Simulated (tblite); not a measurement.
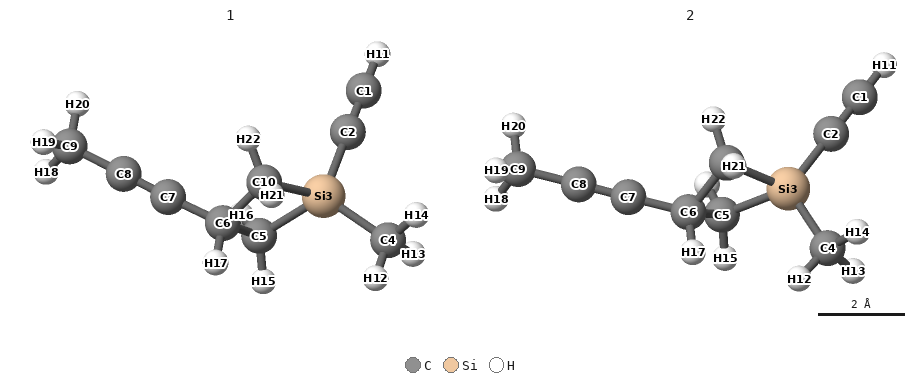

Two geometries of C$_{9}$H$_{12}$Si, drawn at one scale. One is the start of a relaxation, the other its converged end. Style: ball-and-stick. Shown at a tilt.

These are results of GFN2-xTB geometry optimisation, gas phase in tblite, not measurements. 

**Which geometry has the lower energy?**

Structure 1 is the relaxed one. Over 102 geometry steps the energy falls by 31.1 kJ/mol. The largest move after the best rigid fit is that of H11, 1.12 Å. By element the largest moves are H 1.12 Å, C 0.86 Å, Si 0.23 Å. Some distances before and after: Si3–C4 1.835 → 1.899 Å, C2–Si3 1.827 → 1.854 Å, C5–C6 1.578 → 1.552 Å, Si3–C10 1.893 → 1.914 Å. Bond angles that change, for instance: C2–Si3–C4 117.0° → 109.8°, C4–Si3–C5 111.7° → 118.1°, C5–C6–C10 94.8° → 100.3°. Among other motions, torsion angles change about C6–C10 by about 20°, C5–C6 by about 20°. The run took 3.4 s on 1 thread of Intel(R) Xeon(R) Processor @ 2.50GHz (shared host).
